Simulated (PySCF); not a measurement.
# Atomic calculation for Si⁺

Si⁺, configuration 1s2 2s2 2p6 3s2 3p1, multiplicity 2. Computed at this level: unrestricted LC-wPBE, x2c-TZVPPall plus 1 even-tempered diffuse shell per l, spin-free X2C-1e, Gaussian nucleus (PySCF).

## Summary

- outcome: converged
- total energy: −289.576548 hartree
- ⟨S²⟩: 0.758
- ⟨L²⟩: 2.02
- SCF iterations: 7
- hardware: 1 CPU thread, shared host
- CPU time: 1 s (integrals apart)

## Input
```python
from pyscf import gto, scf, dft, mp, cc
import basis_set_exchange as bse
mol = gto.M(atom="Si 0 0 0", charge=1, spin=1, symmetry="D2h",
            basis=gto.basis.parse(bse.get_basis("x2c-TZVPPall", elements=["Si"], fmt="nwchem", augment_diffuse=1)),
            nucmod="G")
mf = dft.UKS(mol, xc="LC_WPBE").sfx2c1e()
mf.irrep_nelec = {'Ag': (3, 3), 'B1u': (1, 1), 'B2u': (2, 1), 'B3u': (1, 1)}
mf.kernel()
```

The script is an equivalent of what the driver set up; the driver started from orbitals of its own, so the log can be shorter than this script's would be, and it computed the properties (radii, ⟨L²⟩, response) afterwards. It held the occupations shell by shell, which the script's counts by irreducible representation don't always enforce.

## Output (extracts)
```
damping factor = 0
level_shift factor = 0
DIIS = <class 'pyscf.scf.diis.CDIIS'>
diis_start_cycle = 1
diis_space = 10
diis_damp = 0
SCF conv_tol = 1e-09
SCF conv_tol_grad = None
number electrons alpha = 7  beta = 6
XC functionals = LC_WPBE
    O. A. Vydrov and G. E. Scuseria.,  J. Chem. Phys. 125, 234109 (2006)
cycle= 1 E= -289.576084649035  delta_E= -0.00809  |g|= 0.0249  |ddm|= 0.11
cycle= 2 E= -289.576478604498  delta_E= -0.000394  |g|= 0.00915  |ddm|= 0.0297
cycle= 3 E= -289.576533100685  delta_E= -5.45e-05  |g|= 0.00344  |ddm|= 0.00711
cycle= 4 E= -289.576547761867  delta_E= -1.47e-05  |g|= 0.000444  |ddm|= 0.00546
cycle= 5 E= -289.576548007277  delta_E= -2.45e-07  |g|= 2.92e-05  |ddm|= 0.000957
cycle= 6 E= -289.576548008396  delta_E= -1.12e-09  |g|= 4.6e-06  |ddm|= 0.000127
cycle= 7 E= -289.576548008433  delta_E= -3.71e-11  |g|= 5.69e-07  |ddm|= 2.26e-05
converged SCF energy = -289.576548008433  <S^2> = 0.75798851  2S+1 = 2.0079726
```

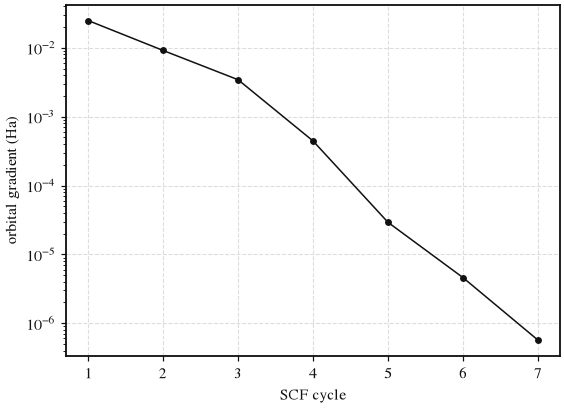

Convergence: orbital gradient against the SCF cycle. The residual falls at every step. It goes from 0.025 to 5.7×10⁻⁷ in 7 steps.

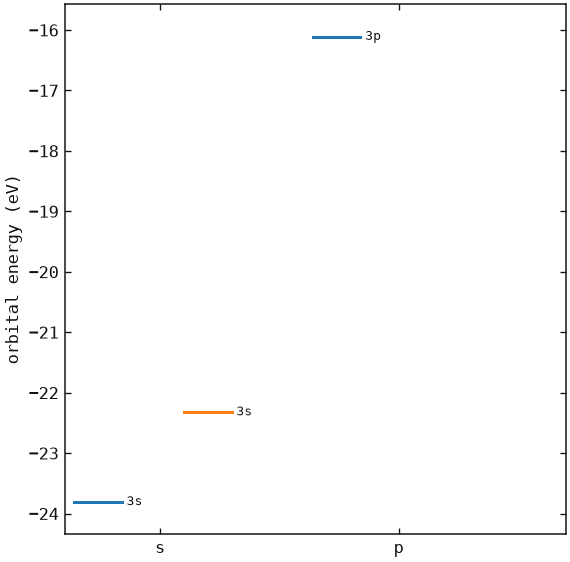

Orbital energies of the mean field, from the top down to −23.8 eV, by angular momentum, α spin at the left of each column and β at the right; ×n counts the orbitals under one label. The highest filled orbital is 3p α at −16.1 eV, the lowest empty one p α at −8.31 eV.
